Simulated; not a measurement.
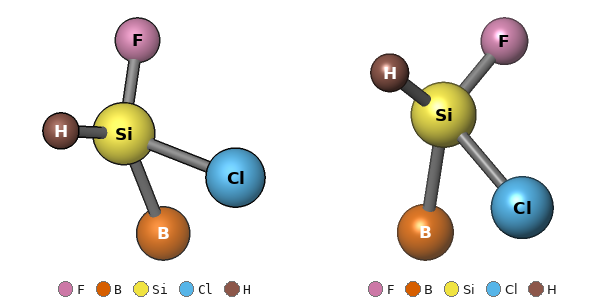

Both panels show the same species.

**Give the formula.**

BClFHSi, 5 atoms: 1 boron, 1 chlorine, 1 fluorine, 1 hydrogen and 1 silicon.

**How many bonds of each kind are drawn?**

1 Cl–Si, 1 F–Si, 1 B–Si, 1 Si–H. Sticks follow a distance rule.

**Which point group does it belong to?**

C1.

More results for the same structure follow; atom numbers are the same in all pictures, views and colours differ. The geometry was computed by an optimisation with PBE0-D4/def2-TZVP. No frequency run is at hand to confirm it as a minimum.

### Electronic properties

No frequency run is at hand to confirm it as a minimum. Properties computed with RKS PBE0-D4/def2-TZVPP.

Predict the main results.

- HOMO energy (Kohn–Sham orbital): −6.49 eV
- LUMO energy (Kohn–Sham orbital): −3.12 eV
- HOMO–LUMO gap: 3.37 eV

### Dipole moment

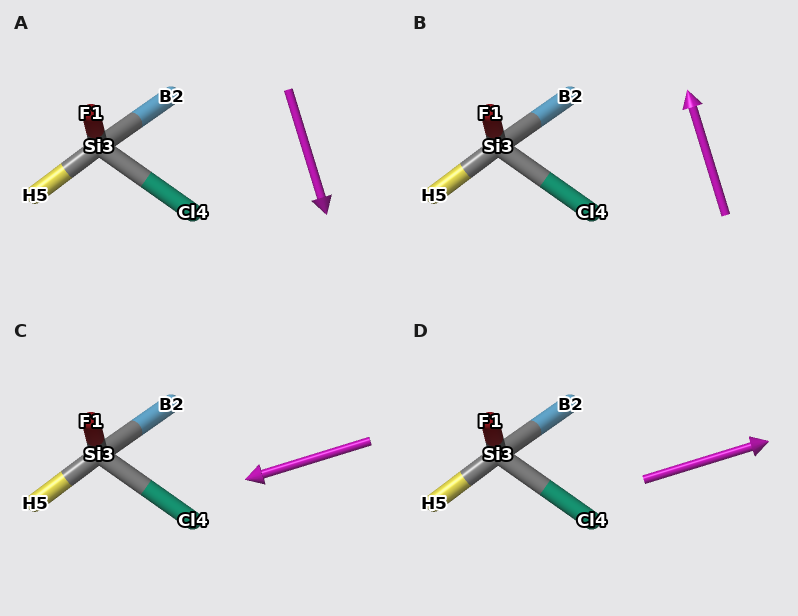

The same molecule four times, each with an arrow. No frequency run is at hand to confirm it as a minimum. Properties computed with RKS PBE0-D4/def2-TZVP.

**Which arrow points along the dipole moment, from the negative to the positive end?**

C. The dipole moment is 1.87 D; it points from the side of B2 to the side of H5 (the outermost atoms at the two ends).

### Charges

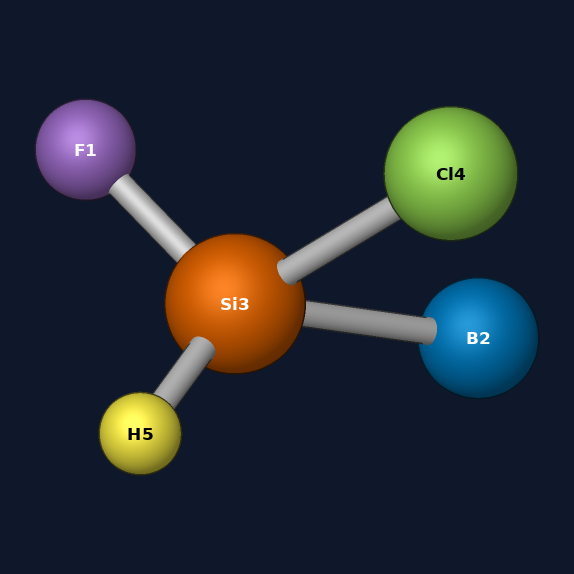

The questions are on Mulliken charges. No frequency run is at hand to confirm it as a minimum. Method: RKS PBE0-D4/def2-TZVP.

List the Mulliken charges.

```tsv
atom	value (e)
F1	−0.28
B2	−0.05
Si3	0.49
Cl4	−0.15
H5	0.00
```

Mulliken values depend strongly on the basis set and can even reverse the polarity of a bond.

Wall time of the runs with 5 atoms in the input: PBE0-D4/def2-TZVPP, 3.8 s; PBE0-D4/def2-TZVP, 51 s. They ran on 2 threads of Arm Neoverse N1. Launch command: `dft run in.yaml --threads 2 --pin off --events-out ev --progress --plain --max-ram 4352MiB`. The times give a sense of scale, and aren't a controlled comparison. The hosts were shared with other jobs. The program was a development build.
